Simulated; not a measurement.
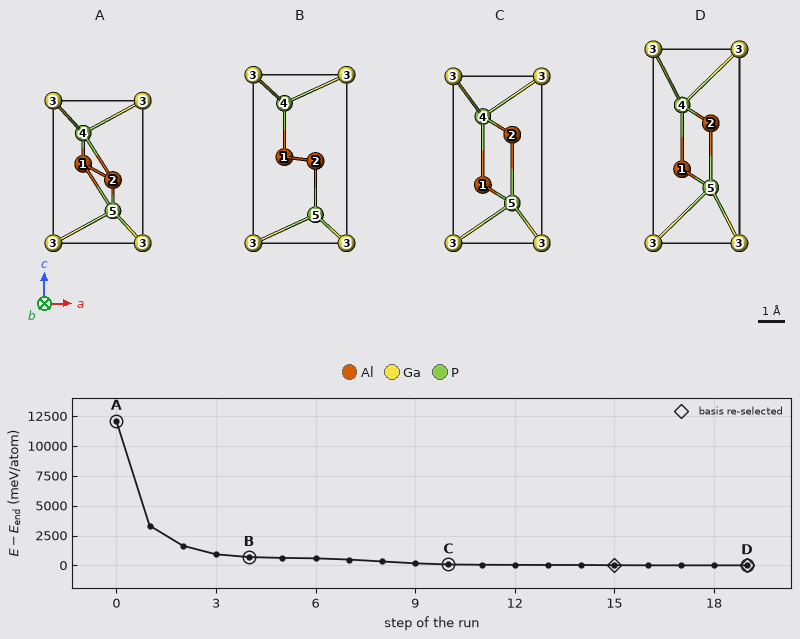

Frames of a relaxation of crystalline Al2GaP2 (a generated structure, set up in P-3m1) (coarse preliminary run), marked on the history of the run. Style: ball-and-stick. Shown: the cell of the calculation, along the b axis.

These are results of DFT PBE, scalar-relativistic, plane waves, PAW, not measurements.

Input file:
```yaml
crystal:
  lattice:
    - [4.08537809, 0.0, 0.0]
    - [-2.04268905, 3.53804121, 0.0]
    - [0.0, 0.0, 5.65015411]
  atoms:
    - { symbol: Al, position: [0.33333333, 0.66666667, 0.55685687] }
    - { symbol: Al, position: [0.66666667, 0.33333333, 0.44314313] }
    - { symbol: Ga, position: [0.0, 0.0, 0.0] }
    - { symbol: P, position: [0.33333333, 0.66666667, 0.77231658] }
    - { symbol: P, position: [0.66666667, 0.33333333, 0.22768342] }
basis:
  ecutwfc: 420
kpoints:
  mp_grid: { grid: [6, 6, 4] }
hamiltonian:
  xc: pbe
scf:
  occupations: { method: gaussian, width: 0.1 }
  lower_state_search: "off"
output:
  forces: true
  stress: true
  eigenvalues: true
relax:
  adjacent_minimum: "off"
  f_tol: 0.04
  max_steps: 70
  cell: { stress_tol: 0.4 }
```

Launched with:
```bash
dft run input.yaml --threads 1 --pin off --max-ram 2560MiB --backend cpu --events-out ev --progress --plain --runs-dir out
```

Q: What happens along the run?

A: The largest moves relative to the cell, 1.35 Å, are those of Al1 and Al2. Al2 goes along +c. By element the largest moves are Al 1.35 Å, P 0.46 Å. Ga stays in place. The drawn cell changes as follows: a = b 4.085 → 3.938 Å (−3.6 %), c 5.650 → 7.686 Å (+36.0 %); the volume changes by +26.4 %. Among the contacts that change: Al1–P4 1.217 → 2.545 Å, Al1–P5 3.004 → 2.386 Å, Ga3–P4 2.687 → 3.169 Å, Al1–Al2 2.445 → 2.912 Å. The space group stays P-3m1 (No. 164). Over 17 accepted moves (19 points after the start) the energy falls by 12102 meV per atom. Largest force component: 94 eV/Å at the start, 0.032 eV/Å at the end. The pressure goes from 160.90 to −0.21 GPa. The SCF was repeated twice at an unchanged geometry on a basis and grid sized afresh for the cell, which shifted the energy by 19.1 meV per atom at most. Energy changes below include the shifts from bases selected anew. From step 0 to 4: P atoms move most (0.39 Å), volume +28.6 %, energy −11410 meV per atom. From step 4 to 10: Al atoms move most (1.07 Å), volume −10.9 %, energy −620 meV per atom. From step 10 to 19: P atoms move most (0.36 Å), volume +10.3 %, energy −72.7 meV per atom.

```json
{"step": "0", "E − E(0), meV/atom": "0.00", "largest force component, eV/Å": "93.9723", "pressure, GPa": "160.90", "volume, Å³/atom": "16.334", "note": ""}
{"step": "1", "E − E(0), meV/atom": "-8767.60", "largest force component, eV/Å": "29.6951", "pressure, GPa": "64.62", "volume, Å³/atom": "17.752", "note": ""}
{"step": "2", "E − E(0), meV/atom": "-10454.03", "largest force component, eV/Å": "13.6118", "pressure, GPa": "32.77", "volume, Å³/atom": "18.772", "note": ""}
{"step": "3", "E − E(0), meV/atom": "-11175.33", "largest force component, eV/Å": "5.6068", "pressure, GPa": "14.25", "volume, Å³/atom": "19.951", "note": ""}
{"step": "4", "E − E(0), meV/atom": "-11409.72", "largest force component, eV/Å": "2.3360", "pressure, GPa": "5.07", "volume, Å³/atom": "20.998", "note": ""}
{"step": "5", "E − E(0), meV/atom": "-11478.49", "largest force component, eV/Å": "1.0929", "pressure, GPa": "1.29", "volume, Å³/atom": "21.356", "note": ""}
{"step": "6", "E − E(0), meV/atom": "-11514.39", "largest force component, eV/Å": "0.8319", "pressure, GPa": "-0.18", "volume, Å³/atom": "21.071", "note": ""}
{"step": "7", "E − E(0), meV/atom": "-11616.39", "largest force component, eV/Å": "1.0583", "pressure, GPa": "-2.60", "volume, Å³/atom": "20.386", "note": ""}
{"step": "8", "E − E(0), meV/atom": "-11774.14", "largest force component, eV/Å": "1.1108", "pressure, GPa": "-4.08", "volume, Å³/atom": "19.707", "note": ""}
{"step": "9", "E − E(0), meV/atom": "-11932.70", "largest force component, eV/Å": "1.3806", "pressure, GPa": "-3.51", "volume, Å³/atom": "19.079", "note": ""}
{"step": "10", "E − E(0), meV/atom": "-12029.28", "largest force component, eV/Å": "0.6065", "pressure, GPa": "0.22", "volume, Å³/atom": "18.707", "note": ""}
{"step": "11", "E − E(0), meV/atom": "-12052.34", "largest force component, eV/Å": "0.1468", "pressure, GPa": "2.15", "volume, Å³/atom": "18.448", "note": ""}
{"step": "12", "E − E(0), meV/atom": "-12062.61", "largest force component, eV/Å": "0.0546", "pressure, GPa": "1.01", "volume, Å³/atom": "19.045", "note": ""}
{"step": "13", "E − E(0), meV/atom": "-12070.38", "largest force component, eV/Å": "0.0599", "pressure, GPa": "-0.29", "volume, Å³/atom": "19.540", "note": ""}
{"step": "14", "E − E(0), meV/atom": "-12071.04", "largest force component, eV/Å": "0.0355", "pressure, GPa": "0.09", "volume, Å³/atom": "19.485", "note": ""}
{"step": "15", "E − E(0), meV/atom": "-12090.19", "largest force component, eV/Å": "0.0265", "pressure, GPa": "1.12", "volume, Å³/atom": "19.485", "note": "same geometry, new basis"}
{"step": "16", "E − E(0), meV/atom": "-12098.55", "largest force component, eV/Å": "0.0444", "pressure, GPa": "0.27", "volume, Å³/atom": "20.076", "note": ""}
{"step": "17", "E − E(0), meV/atom": "-12101.23", "largest force component, eV/Å": "0.0604", "pressure, GPa": "0.44", "volume, Å³/atom": "20.517", "note": ""}
{"step": "18", "E − E(0), meV/atom": "-12101.37", "largest force component, eV/Å": "0.0314", "pressure, GPa": "-0.23", "volume, Å³/atom": "20.641", "note": ""}
{"step": "19", "E − E(0), meV/atom": "-12101.95", "largest force component, eV/Å": "0.0319", "pressure, GPa": "-0.21", "volume, Å³/atom": "20.641", "note": "same geometry, new basis"}
```

Timing: the PBE cell relaxation behind this (5 atoms in its input) took 68 s on one thread of Arm Neoverse V1, with a peak memory of 0.38 GiB. The host was shared with other jobs. The program was a development build.
